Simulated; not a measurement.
# Phonon sideband

A model of a colour centre with displaced harmonic modes; the modes are chosen for illustration and stand for no material. The left panel shows six vibrations and how strongly an electronic transition excites each, the right one the spectrum that follows at 400 K. The transition without any vibration lies at 5.449 eV (dashed).

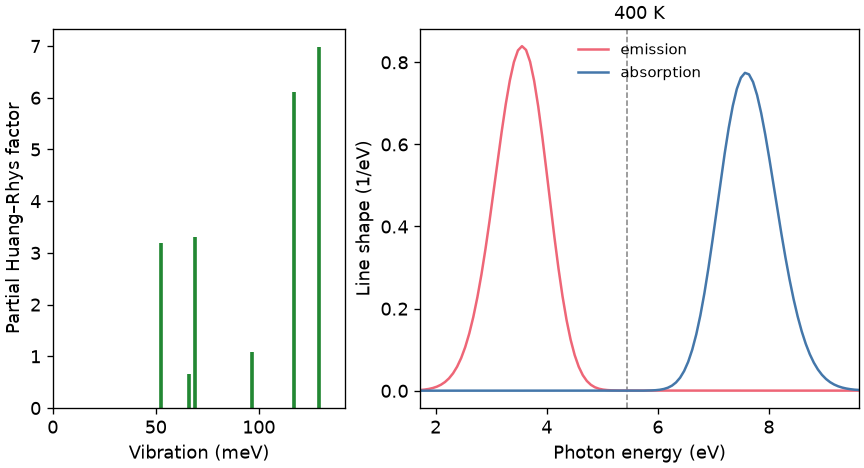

The Huang–Rhys factors add up to 21.31, the mean number of quanta that the transition leaves behind at low temperature. The mode at 129.1 meV carries the largest part of the relaxation energy, which is 2.16 eV in all. At absolute zero the zero-phonon line has a share exp(−21.31) = 5.6 × 10⁻¹⁰ of the line shape, before the factor of the photon energy that emission and absorption add, so the spectrum is all sideband. Emission peaks at 3.554 eV and absorption at 7.569 eV, on either side of the zero-phonon line.

Unless a measurement is named, the values are calculated.

The run (sum-sidebands (post-processing)) took 0.38 s on 1 thread of Arm Neoverse N1, shared host.
